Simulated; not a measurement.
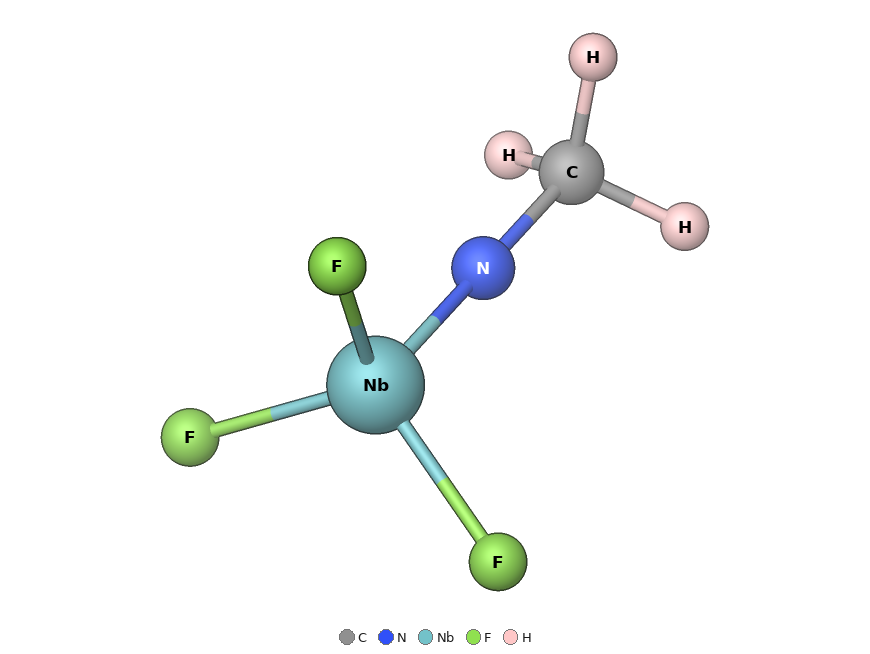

Distant atoms are faded towards the background colour. The species is neutral and a spin singlet. The computed structure is the end point of a PBE0-D4/def2-TZVP optimisation.

> List the symmetry elements and name the point group.

It has 1 C3 axis and 3 mirror planes, so the point group is C3v. The group has 6 operations. The geometry is achiral, and symmetry allows a dipole moment.

Cost: a run of the PBE0-D4/def2-TZVP relaxation behind this (9 atoms in its input) took 59 s on 4 threads of Intel Xeon at 2.5 GHz. The host was shared with other jobs. The program was a development build.
